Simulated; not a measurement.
# Gaps and decay in MoS2/WS2 stacks, part 4 of 5

How do the layer thicknesses change the gap of MoS2/WS2? The crystals are MoS2 3R layers and WS2 3R layers, on a common net of side 3.17 Å (+0.0 % and +0.0 % against typed lattice constants near PBE's). Layer spacings come from each crystal relaxed along the normal on that net, and the joins take the mean spacing. The stacks are then relaxed. The first steps treat the bulk crystals alone.

PBE+D3(BJ) DFT, plane waves, PAW files (the session's first sound run).

So far, gap on the k-mesh (eV): step 3 (the bulk crystal and its band edges, crystal MoS2 3R layers) 0.775; step 5 (the bulk crystal and its band edges, crystal WS2 3R layers) 0.911; step 7 (band edges of the superlattice, atomic layers of each crystal 3×3) 0.794.

## Step 10: Band edges of the superlattice, atomic layers of each crystal 6×6

This step: PBE DFT, plane waves, PAW files.

Another period, with its own band edges.

input.yaml

```yaml
crystal:
  lattice:
    - [3.17, 0.0, 0.0]
    - [-1.585, 2.74530053, 0.0]
    - [-1.585, 0.9151001767, 24.0201018261]
  atoms:
    - { symbol: S, position: [0.3333333333, 0.6666666667, 0.0] }
    - { symbol: Mo, position: [0.0216064139, -0.0216064139, 0.0648192416] }
    - { symbol: S, position: [0.3765700307, 0.6234299693, 0.129710092] }
    - { symbol: S, position: [0.0829870143, -0.0829870143, 0.2489610428] }
    - { symbol: Mo, position: [0.7712600948, 0.2287399052, 0.3137802844] }
    - { symbol: S, position: [0.1262237116, -0.1262237116, 0.3786711348] }
    - { symbol: S, position: [0.8328447759, 0.1671552241, 0.4985343278] }
    - { symbol: W, position: [0.5212618619, 0.4787381381, 0.5637855856] }
    - { symbol: S, position: [0.8763659499, 0.1236340501, 0.6290978498] }
    - { symbol: S, position: [0.583191095, 0.416808905, 0.749573285] }
    - { symbol: W, position: [0.2716081809, -0.2716081809, 0.8148245428] }
    - { symbol: S, position: [0.626712269, 0.373287731, 0.880136807] }
kpoints:
  mp_grid: { grid: [12, 12, 2] }
  band_path: { path: [VBM, CBM], npoints: 24 }
scf:
  occupations: { method: fixed }
  max_iter: 120
hamiltonian:
  xc: pbe
output:
  eigenvalues: true
  write_potential: true
  write_density: true
  volumetric_format: npy
```

Launch:

```
$ dft run input.yaml --threads 8 --pin off --max-ram 20480MiB --backend cpu --events-out ev --progress --plain --runs-dir out
```

Numbers of over 12 decimals in the logs are rounded to 6 here.

Log:

```text
[...]
Crystal: 12 atoms, lattice volume = 209.037 Å³
Basis set: ecut = 420 eV, 4077 PW (Γ)
Bands: 64, of which v1, the nominal top of the filled ones, is band 52 counted from 1 (51 counted from 0)
Symmetry: 2 space group operations
k-points: 86 of 288 (time reversal used)
[...]
SCF iter   1: F=—  HF=-37908.168853 eV  |F-HF|=—  |Δ(HF+E_count)|=         —  Δρ=5.38e-3  dr2=5.71e-2  ethr=1.77e-3  ⟨swp⟩=5.0  Hψ=19954  notcnv=0  defer=728
[...]
SCF iter   9: F=-37908.185444 eV  HF=-37908.185444 eV  |F-HF|=8.95e-10  |Δ(HF+E_count)|=   2.67e-8  Δρ=1.73e-6  dr2=1.39e-8  ethr=9.62e-11  ⟨swp⟩=9.1  Hψ=17687  notcnv=0
SCF 1 converged in 9 iterations: F = -37908.185444 eV  dr2 = 1.39e-8
[...]
SCF converged after 9 iterations
Free energy (F): -37908.185444 eV
[...]
Internal energy: -37908.185444 eV  (E = F + TS)
E sigma→0 (E₀):  -37908.185444 eV
Fermi energy:    11.840212 eV
[...]
--- Band table (eV; the first three rows and the last of 86) ---
  k-point 0: bands = [... 48 lower, 10.5961, 11.5311, 11.5434, 11.8402, 13.6556, 13.6556, 13.7232, 13.7232, ... 8 higher]
  k-point 1: bands = [... 48 lower, 11.0779, 11.1997, 11.7185, 11.8059, 13.6558, 13.6558, 13.7227, 13.7228, ... 8 higher]
  k-point 2: bands = [... 48 lower, 10.6819, 11.3660, 11.3855, 11.5922, 13.5832, 13.6151, 13.7259, 13.7466, ... 8 higher]
  k-point 85: bands = [... 48 lower, 10.1202, 10.1761, 10.2661, 10.3322, 13.1971, 13.2296, 13.6827, 13.7593, ... 8 higher]
```

Elapsed: 59 s, on 8 threads of Intel Xeon at 2.70GHz, shared host; peak memory 1.4 GiB.

Numbers from this step:

* free energy: -37908.1854 eV
* gap on the k-mesh: 0.7847 eV
* gap on path: 0.7760 eV, by band count; negative where bands overlap
* edge places on path: 0, 0.7226 1/A along the path

The electronic bands at the labelled points (eV, zero at the Fermi level (highest filled level under fixed occupations); v1 is the highest filled band, c1 the lowest empty one):

```tsv
point	v4	v3	v2	v1	c1	c2	c3	c4
VBM	-1.24	-0.31	-0.30	0.00	1.82	1.82	1.88	1.88
CBM	-1.76	-1.71	-1.64	-1.58	0.78	1.16	1.23	1.47
```

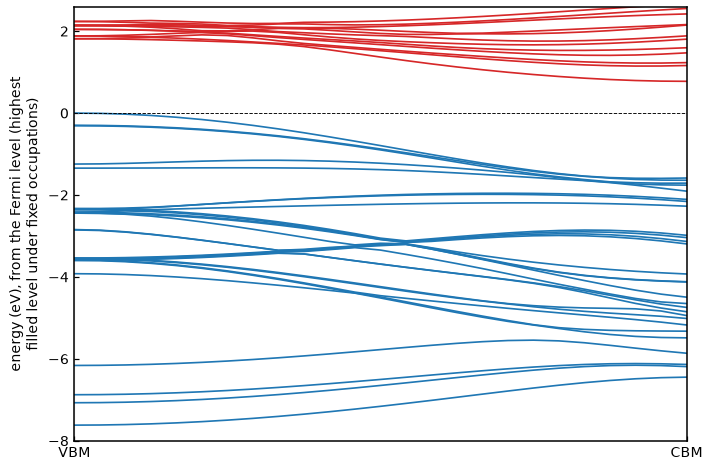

Electronic bands along the path; lines of filled and empty bands in two colours.

The searched edges give 0.776 eV, against 0.785 eV on the mesh.

## Step 11: Minibands and complex bands along the stacking, atomic layers of each crystal 6×6

This step: PBE DFT, plane waves, PAW files; complex bands by layer matching along the plane's normal.

The whole cell is now the period, so open channels are minibands and Im kz is the decay through the stack.

Edit input.yaml of step 10 so:

```diff
@@ -20,3 +20,2 @@
   mp_grid: { grid: [12, 12, 2] }
-  band_path: { path: [VBM, CBM], npoints: 24 }
 scf:
@@ -28,4 +27,6 @@
   eigenvalues: true
-  write_potential: true
-  write_density: true
-  volumetric_format: npy
+  transmission:
+    leads: [[0, 0]]
+    kpoints: [[0.0, 0.0], [0.1823, 0.1823]]
+    e_range: [-1.5, 2.28]
+    de: 0.05
```

Log:

```text
[...]
Crystal: 12 atoms, lattice volume = 209.037 Å³
Basis set: ecut = 420 eV, 4077 PW (Γ)
Bands: 64, of which v1, the nominal top of the filled ones, is band 52 counted from 1 (51 counted from 0)
Symmetry: 2 space group operations
k-points: 86 of 288 (time reversal used)
[...]
SCF iter   1: F=—  HF=-37908.168853 eV  |F-HF|=—  |Δ(HF+E_count)|=         —  Δρ=5.38e-3  dr2=5.71e-2  ethr=1.77e-3  ⟨swp⟩=5.0  Hψ=19954  notcnv=0  defer=728
[...]
SCF iter   9: F=-37908.185444 eV  HF=-37908.185444 eV  |F-HF|=8.95e-10  |Δ(HF+E_count)|=   2.67e-8  Δρ=1.73e-6  dr2=1.39e-8  ethr=9.62e-11  ⟨swp⟩=9.1  Hψ=17687  notcnv=0
SCF 1 converged in 9 iterations: F = -37908.185444 eV  dr2 = 1.39e-8
[...]
transmission: 34 of 68 steps passed
transmission: 68 of 68 steps passed
SCF converged after 9 iterations
Free energy (F): -37908.185444 eV
[...]
Internal energy: -37908.185444 eV  (E = F + TS)
E sigma→0 (E₀):  -37908.185444 eV
Fermi energy:    11.840212 eV
[...]
--- Band table (eV; the first three rows and the last of 86) ---
  k-point 0: bands = [... 48 lower, 10.5961, 11.5311, 11.5434, 11.8402, 13.6556, 13.6556, 13.7232, 13.7232, ... 8 higher]
  k-point 1: bands = [... 48 lower, 11.0779, 11.1997, 11.7185, 11.8059, 13.6558, 13.6558, 13.7227, 13.7228, ... 8 higher]
  k-point 2: bands = [... 48 lower, 10.6819, 11.3660, 11.3855, 11.5922, 13.5832, 13.6151, 13.7259, 13.7466, ... 8 higher]
  k-point 85: bands = [... 48 lower, 10.1202, 10.1761, 10.2661, 10.3322, 13.1971, 13.2296, 13.6827, 13.7593, ... 8 higher]
--- Transmission ---
  basis      : 85 plane waves across, 34 finite elements along
  points     : 2, as listed
[...]
crystal 0  : S8W2Mo2, at the sites [0, 0], period 24.0201 Å: whole cells are its period
[...]
channels       : 0.000000e0 a spin
[...]
slowest decay  : 0.2002 /Å at (0.1823, 0.1823)
```

Wall time 21 s (8 threads); peak memory 1.4 GiB; 2.3 min of CPU time.

Numbers from this step:

```
decay constant at the filling level, zone centre          : 0.3553 Å⁻¹
decay constant at the filling level, slowest listed point : 0.2002 Å⁻¹
```

Lower lead, k parallel (0, 0); values up to 0.7503 1/Å, a degenerate pair printed once or twice; energies at which all values exceed this have no row. The Im kz of the slowest decaying states by energy, zero at the highest filled level on the SCF mesh:

```tsv
energy (eV)	decay 1 (Å⁻¹)	decay 2 (Å⁻¹)	decay 3 (Å⁻¹)	decay 4 (Å⁻¹)
-1.5000	0.689	-	-	-
-1.2500	0.00462	0.714	-	-
-1.0000	0.728	-	-	-
-0.7500	0.0096	0.734	-	-
-0.5000	0.734	-	-	-
-0.2500	0.728	-	-	-
0.0000	0.00361	0.719	-	-
0.2500	0.271	0.705	-	-
0.5000	0.413	0.686	0.738	-
0.7500	0.560	0.626	0.662	0.745
1.0000	0.604	0.633	0.633	0.697
1.2500	0.597	0.607	0.616	0.635
1.5000	0.542	0.542	0.554	0.616
1.7500	0.365	0.365	0.495	0.617
2.0000	0.213	0.213	0.430	0.608
2.2500	0.0886	0.0886	0.438	0.608
```

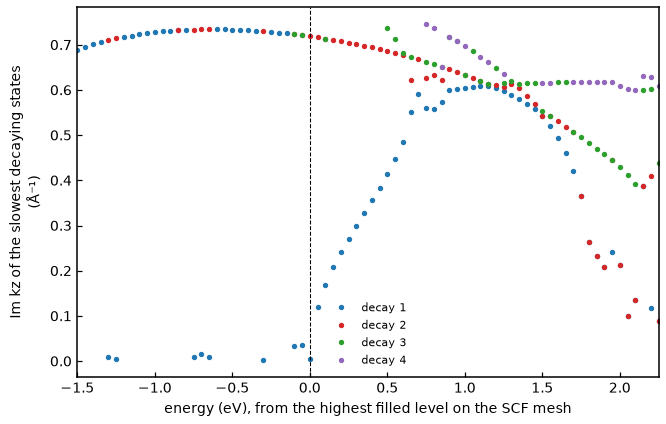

Im kz of the slowest decaying states, plotted against energy.

Lower lead, k parallel (0.1823, 0.1823); values up to 0.7503 1/Å, a degenerate pair printed once or twice; energies at which all values exceed this have no row. The Im kz of the slowest decaying states by energy, zero at the highest filled level on the SCF mesh:

```tsv
energy (eV)	decay 1 (Å⁻¹)	decay 2 (Å⁻¹)	decay 3 (Å⁻¹)
-1.5000	0.204	0.349	0.563
-1.2500	0.248	0.479	0.549
-1.0000	0.268	0.535	0.553
-0.7500	0.277	0.561	0.572
-0.5000	0.277	0.571	0.600
-0.2500	0.270	0.580	0.627
0.0000	0.254	0.591	0.659
0.2500	0.226	0.608	0.709
0.5000	0.178	0.658	-
0.7500	0.0619	0.616	0.723
1.0000	0.557	0.587	-
1.2500	0.441	0.516	-
1.5000	0.289	0.461	-
1.7500	0.350	-	-
2.0000	0.141	0.175	0.430
2.2500	0.109	0.181	0.439
```

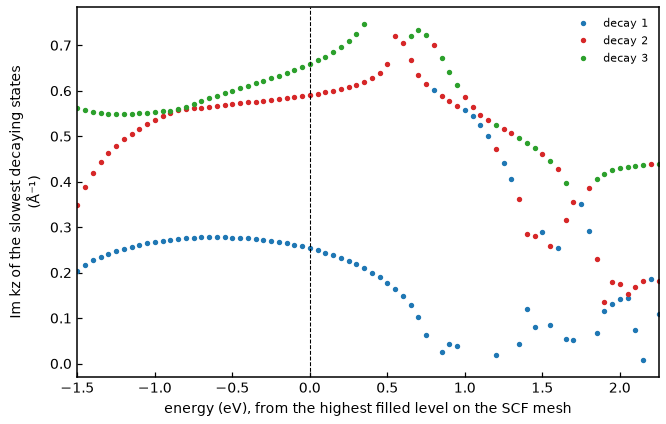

Im kz of the slowest decaying states, plotted against energy.

At the listed wavevectors the last open channel is at -0.15 eV and the next at +0.80 eV on the grid. At +0.40 eV, the grid energy nearest the filling level (the middle of the gap on the SCF mesh), the slowest state at the listed wavevectors decays with κ = 0.200 Å⁻¹, its amplitude falling by e over 5.0 Å.

## Step 12: Relaxing the interfaces, stack MoS2 9 / WS2 9, atomic layers of each crystal 9×9

This step: PBE+D3(BJ) DFT, plane waves, PAW files.

System of this step: MoS2 (9) / WS2 (9). The cell holds 18 atoms: 12 S, 3 Mo and 3 W. Its edges and angles: a = 3.170 Å, b = 3.170 Å, c = 36.030 Å, α = 90.0°, β = 90.0°, γ = 120.0°. Regions: 0: MoS2, 9 atoms (6 S and 3 Mo); 1: WS2, 9 atoms (6 S and 3 W). The structure's axis is c.

The stack is relaxed at a fixed cell, since the spacings at the joins were only estimated. The total length stays as laid.

input.yaml

```yaml
crystal:
  lattice:
    - [3.17, 0.0, 0.0]
    - [-1.585, 2.74530053, 0.0]
    - [0.0, 0.0, 36.0301527392]
  atoms:
    - { symbol: S, position: [0.3333333333, 0.6666666667, 0.0] }
    - { symbol: Mo, position: [0.0, 0.0, 0.0432128277] }
    - { symbol: S, position: [0.3333333333, 0.6666666667, 0.0864733947] }
    - { symbol: S, position: [0.0, 0.0, 0.1659740286] }
    - { symbol: Mo, position: [0.6666666667, 0.3333333333, 0.2091868563] }
    - { symbol: S, position: [0.0, 0.0, 0.2524474232] }
    - { symbol: S, position: [0.6666666667, 0.3333333333, 0.3319480571] }
    - { symbol: Mo, position: [0.3333333333, 0.6666666667, 0.3751608848] }
    - { symbol: S, position: [0.6666666667, 0.3333333333, 0.4184214518] }
    - { symbol: S, position: [0.3333333333, 0.6666666667, 0.4983302471] }
    - { symbol: W, position: [0.0, 0.0, 0.5418310856] }
    - { symbol: S, position: [0.3333333333, 0.6666666667, 0.5853725951] }
    - { symbol: S, position: [0.0, 0.0, 0.6656895519] }
    - { symbol: W, position: [0.6666666667, 0.3333333333, 0.7091903904] }
    - { symbol: S, position: [0.0, 0.0, 0.7527318999] }
    - { symbol: S, position: [0.6666666667, 0.3333333333, 0.8330488567] }
    - { symbol: W, position: [0.3333333333, 0.6666666667, 0.8765496952] }
    - { symbol: S, position: [0.6666666667, 0.3333333333, 0.9200912047] }
kpoints:
  mp_grid: { grid: [12, 12, 2] }
scf:
  occupations: { method: fixed }
  max_iter: 120
hamiltonian:
  xc: pbe
  dispersion: d3bj
output:
  eigenvalues: false
  forces: true
relax:
  f_tol: 0.02
  max_steps: 40
```

Log:

```text
[...]
Crystal: 18 atoms, lattice volume = 313.556 Å³
Basis set: ecut = 420 eV, 6109 PW (Γ), exchange–correlation on 48×48×486 points (8 copies of the dense FFT grid, shifted against one another)
Bands: 96, of which v1, the nominal top of the filled ones, is band 78 counted from 1 (77 counted from 0)
Symmetry: 6 space group operations
[...]
k-points: 38 of 288 (time reversal used)
[...]
- { symbol: W, position: [0.0, 0.0, 0.5418310856] }
    - { symbol: S, position: [0.333333, 0.666667, 0.585373] }
    - { symbol: S, position: [0.0, 0.0, 0.6656895519] }
    - { symbol: W, position: [0.666667, 0.333333, 0.7091903904] }
    - { symbol: S, position: [0.0, 0.0, 0.752732] }
    - { symbol: S, position: [0.666667, 0.333333, 0.8330488567] }
    - { symbol: W, position: [0.333333, 0.666667, 0.876550] }
    - { symbol: S, position: [0.666667, 0.333333, 0.9200912047] }
[...]
[key lines of the parts left out:]
SCF converged after 4 iterations
Free energy (F): -56870.114352 eV
Fermi energy:    11.849654 eV
```

Elapsed: 18 s, on 8 threads; peak memory 1.8 GiB; 2.2 min of CPU time.

Hardly anything moved in the relaxation; the energy changed by under 0.2 meV an atom.

The largest force component on a free atom ends at 0.0052 eV/Å.

## Step 13: Band edges of the superlattice, atomic layers of each crystal 9×9

This step: PBE DFT, plane waves, PAW files.

Another period, with its own band edges.

Edit input.yaml of step 12 so:

```diff
@@ -26,2 +26,3 @@
   mp_grid: { grid: [12, 12, 2] }
+  band_path: { path: [VBM, CBM], npoints: 24 }
 scf:
@@ -31,8 +32,6 @@
   xc: pbe
-  dispersion: d3bj
 output:
-  eigenvalues: false
-  forces: true
-relax:
-  f_tol: 0.02
-  max_steps: 40
+  eigenvalues: true
+  write_potential: true
+  write_density: true
+  volumetric_format: npy
```

Log:

```text
[...]
Crystal: 18 atoms, lattice volume = 313.556 Å³
Basis set: ecut = 420 eV, 6109 PW (Γ)
Bands: 96, of which v1, the nominal top of the filled ones, is band 78 counted from 1 (77 counted from 0)
Symmetry: 6 space group operations
[...]
k-points: 38 of 288 (time reversal used)
[...]
--- Band table (eV; the first three rows and the last of 38) ---
  k-point 0: bands = [... 74 lower, 11.2983, 11.6855, 11.7111, 11.8497, 13.6435, 13.6435, 13.6852, 13.6852, ... 14 higher]
  k-point 1: bands = [... 74 lower, 11.5135, 11.5607, 11.7657, 11.8425, 13.6435, 13.6435, 13.6852, 13.6852, ... 14 higher]
  k-point 2: bands = [... 74 lower, 11.2026, 11.4745, 11.5033, 11.6023, 13.5753, 13.6011, 13.6208, 13.7167, ... 14 higher]
  k-point 37: bands = [... 74 lower, 10.9270, 11.1152, 11.1194, 11.1247, 12.6222, 12.6273, 12.6328, 12.9727, ... 14 higher]
[key lines of the parts left out:]
SCF converged after 9 iterations
Free energy (F): -56862.278302 eV
Fermi energy:    11.849711 eV
```

It took 74 s on 8 threads; peak memory 2 GiB.

The searched edges give 0.745 eV, under the 0.768 eV of the mesh, which misses an edge.

Between step 7 and this run (18 atoms and atomic layers of each crystal 9×9) the value for the gap on the k-mesh moves from 0.794 eV to 0.768 eV.

## Step 14: Minibands and complex bands along the stacking, atomic layers of each crystal 9×9

This step: PBE DFT, plane waves, PAW files; complex bands by layer matching along the plane's normal.

The whole cell is now the period, so open channels are minibands and Im kz is the decay through the stack.

Edit input.yaml of step 13 so:

```diff
@@ -26,3 +26,2 @@
   mp_grid: { grid: [12, 12, 2] }
-  band_path: { path: [VBM, CBM], npoints: 24 }
 scf:
@@ -34,4 +33,6 @@
   eigenvalues: true
-  write_potential: true
-  write_density: true
-  volumetric_format: npy
+  transmission:
+    leads: [[0, 0]]
+    kpoints: [[0.0, 0.0], [0.1823, 0.1823]]
+    e_range: [-1.5, 2.25]
+    de: 0.05
```

Log:

```text
[...]
Crystal: 18 atoms, lattice volume = 313.556 Å³
Basis set: ecut = 420 eV, 6109 PW (Γ)
Bands: 96, of which v1, the nominal top of the filled ones, is band 78 counted from 1 (77 counted from 0)
Symmetry: 6 space group operations
[...]
k-points: 38 of 288 (time reversal used)
[...]
k-point 37: bands = [... 74 lower, 10.9270, 11.1152, 11.1194, 11.1247, 12.6222, 12.6273, 12.6328, 12.9727, ... 14 higher]
--- Transmission ---
  basis      : 85 plane waves across, 51 finite elements along
  points     : 2, as listed
[...]
crystal 0  : S12W3Mo3, at the sites [0, 0], period 36.0302 Å: whole cells are its period
[...]
channels       : 0.000000e0 a spin
[...]
slowest decay  : 0.1981 /Å at (0.1823, 0.1823)
[key lines of the parts left out:]
SCF converged after 9 iterations
Free energy (F): -56862.278302 eV
Fermi energy:    11.849711 eV
```

Wall time 27 s (8 threads); peak memory 1.9 GiB; 3 min of CPU time.

At the listed wavevectors the last open channel is at -0.10 eV and the next at +0.75 eV on the grid. At +0.40 eV, the grid energy nearest the filling level (the middle of the gap on the SCF mesh), the slowest state at the listed wavevectors decays with κ = 0.198 Å⁻¹, its amplitude falling by e over 5.0 Å.

## Step 15: Relaxation, stack MoS2 12 / WS2 12, atomic layers of each crystal 12×12

This step: PBE+D3(BJ) DFT, plane waves, PAW files.

System of this step: MoS2 (12) / WS2 (12). The cell holds 24 atoms: 16 S, 4 Mo and 4 W. Its edges and angles: a = 3.170 Å, b = 3.170 Å, c = 48.075 Å, α = 91.9°, β = 88.1°, γ = 120.0°. Regions: 0: MoS2, 12 atoms (8 S and 4 Mo); 1: WS2, 12 atoms (8 S and 4 W). The structure's axis is c.

The stack is relaxed at a fixed cell, since the spacings at the joins were only estimated. The total length stays as laid.

input.yaml

```yaml
crystal:
  lattice:
    - [3.17, 0.0, 0.0]
    - [-1.585, 2.74530053, 0.0]
    - [1.585, -0.9151001767, 48.0402036523]
  atoms:
    - { symbol: S, position: [0.3333333333, 0.6666666667, 0.0] }
    - { symbol: Mo, position: [-0.0108032069, 0.0108032069, 0.0324096208] }
    - { symbol: S, position: [0.3117149847, 0.6882850153, 0.064855046] }
    - { symbol: S, position: [-0.0414935071, 0.0414935071, 0.1244805214] }
    - { symbol: Mo, position: [0.6143699526, 0.3856300474, 0.1568901422] }
    - { symbol: S, position: [-0.0631118558, 0.0631118558, 0.1893355674] }
    - { symbol: S, position: [0.5836796524, 0.4163203476, 0.2489610428] }
    - { symbol: Mo, position: [0.2395431121, 0.7604568879, 0.2813706636] }
    - { symbol: S, position: [0.5620613037, 0.4379386963, 0.3138160888] }
    - { symbol: S, position: [0.2088528119, 0.7911471881, 0.3734415642] }
    - { symbol: Mo, position: [-0.1352837283, 0.1352837283, 0.405851185] }
    - { symbol: S, position: [0.1872344633, 0.8127655367, 0.4382966102] }
    - { symbol: S, position: [-0.1660760689, 0.1660760689, 0.4982282067] }
    - { symbol: W, position: [0.4897153881, 0.5102846119, 0.5308538356] }
    - { symbol: S, position: [-0.1878366559, 0.1878366559, 0.5635099677] }
    - { symbol: S, position: [0.4587507716, 0.5412492284, 0.6237476853] }
    - { symbol: W, position: [0.1145422286, 0.8854577714, 0.6563733142] }
    - { symbol: S, position: [0.4369901846, 0.5630098154, 0.6890294463] }
    - { symbol: S, position: [0.083577612, 0.916422388, 0.7492671639] }
    - { symbol: W, position: [-0.2606309309, 0.2606309309, 0.7818927928] }
    - { symbol: S, position: [0.061817025, 0.938182975, 0.8145489249] }
    - { symbol: S, position: [-0.2915955475, 0.2915955475, 0.8747866425] }
    - { symbol: W, position: [0.3641959095, 0.6358040905, 0.9074122714] }
    - { symbol: S, position: [-0.3133561345, 0.3133561345, 0.9400684035] }
kpoints:
  mp_grid: { grid: [12, 12, 2] }
scf:
  occupations: { method: fixed }
  max_iter: 120
hamiltonian:
  xc: pbe
  dispersion: d3bj
output:
  eigenvalues: false
  forces: true
relax:
  f_tol: 0.02
  max_steps: 40
```

Log:

```text
[...]
Crystal: 24 atoms, lattice volume = 418.075 Å³
Basis set: ecut = 420 eV, 8129 PW (Γ), exchange–correlation on 48×48×648 points (8 copies of the dense FFT grid, shifted against one another)
Bands: 128, of which v1, the nominal top of the filled ones, is band 104 counted from 1 (103 counted from 0)
Symmetry: 2 space group operations
k-points: 86 of 288 (time reversal used)
[...]
- { symbol: W, position: [0.114542, 0.8854577714, 0.656373] }
[...]
- { symbol: S, position: [0.083578, 0.916422, 0.7492671639] }
    - { symbol: W, position: [-0.260631, 0.260631, 0.781893] }
    - { symbol: S, position: [0.061817, 0.938183, 0.8145489249] }
    - { symbol: S, position: [-0.2915955475, 0.2915955475, 0.874787] }
    - { symbol: W, position: [0.364196, 0.635804, 0.907412] }
    - { symbol: S, position: [-0.313356, 0.313356, 0.940068] }
[...]
[key lines of the parts left out:]
SCF converged after 4 iterations
Free energy (F): -75826.819367 eV
Fermi energy:    11.858483 eV
```

Wall time 1.7 min (8 threads); peak memory 4.3 GiB.

No atom moved by 0.005 Å in the relaxation.

The largest force component on a free atom ends at 0.0052 eV/Å.

(Part 4 of 5 ends here.)

[Logs are printed without paths, hosts, clocks, repeated set-up lines and the standing remarks that a program may print on its own settings, such as how far it seeks lower states.]

[Hosts, paths, dates, database ids (printed as entryN), source tags and the programs' standing remarks are cut or masked in the printed files.]
